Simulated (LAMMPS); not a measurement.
# How 76SiO₂–24MgO (mol %) glass is made in a simulation

94 atoms are held at 4000 K as a melt and then, over the shaded 74 ps, cooled to 300 K at 50 K/ps at fixed volume, with the pair potential of Pedone and co-workers (2006) in LAMMPS; after 10 ps more at zero pressure the cell has 2.49 g/cm³. Dots are single snapshots, and so few atoms make the temperature jump about.

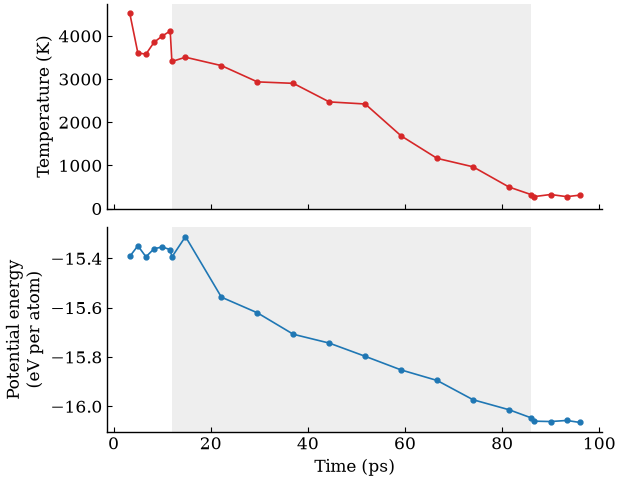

From the melt to the end the potential energy falls by 0.69 eV per atom. Atoms that swing about fixed places lose 3/2 k_B of it for each kelvin, 0.45 eV from the mean 3760 K of the melt to 306 K; the other 0.24 eV goes with the change of structure, and with the wider swings of a melt. 50 K/ps is 5 × 10¹³ K/s, many orders of magnitude faster than glass is made in practice.

Measured cost: 50 s on 1 thread of Intel Xeon at 2.80GHz (Skylake/Cascade Lake), shared host (LAMMPS, preparing the cell, Mg4Si13O30, 94 atoms).
